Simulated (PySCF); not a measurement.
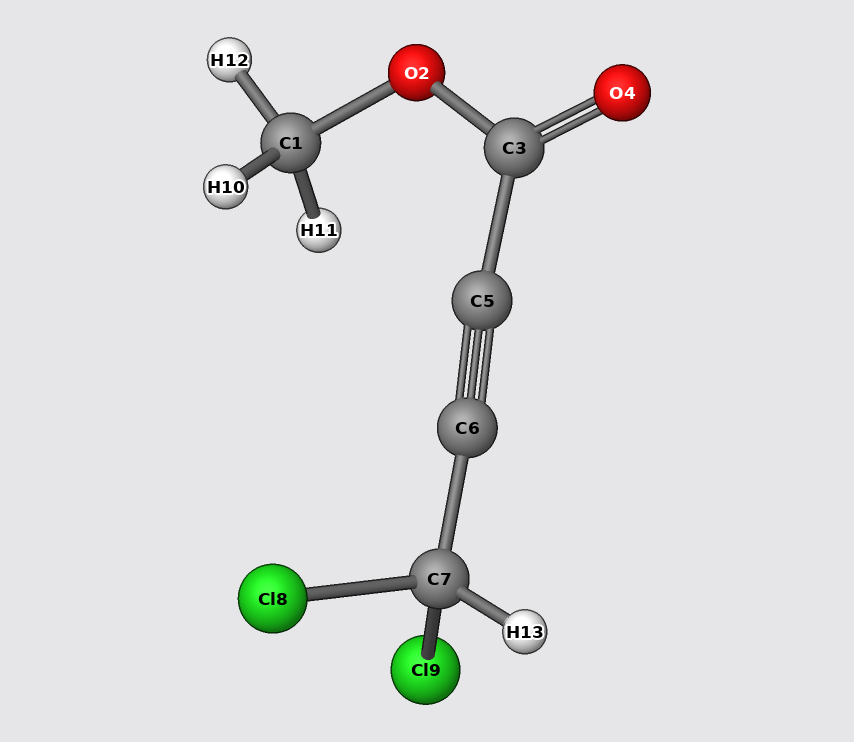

The questions are on isotropic NMR shieldings of the O atoms. Geometry: an end point of a reaction path computed with GFN2-xTB. Properties computed with GIAO PBE0/pcSseg-1 NMR shielding, non-relativistic, gas phase (PySCF 2.14.0).

List the isotropic NMR shieldings of the O atoms.

```json
{"atom": "O2", "σ (ppm)": "137.4"}
{"atom": "O4", "σ (ppm)": "−153.7"}
```

Cost: the PBE0/pcSseg-1 NMR shielding run behind this (13 atoms in its input) took 50 s (wall time) on one thread of Arm Neoverse N1, with a peak memory of 0.9 GiB. The host was shared with other jobs.
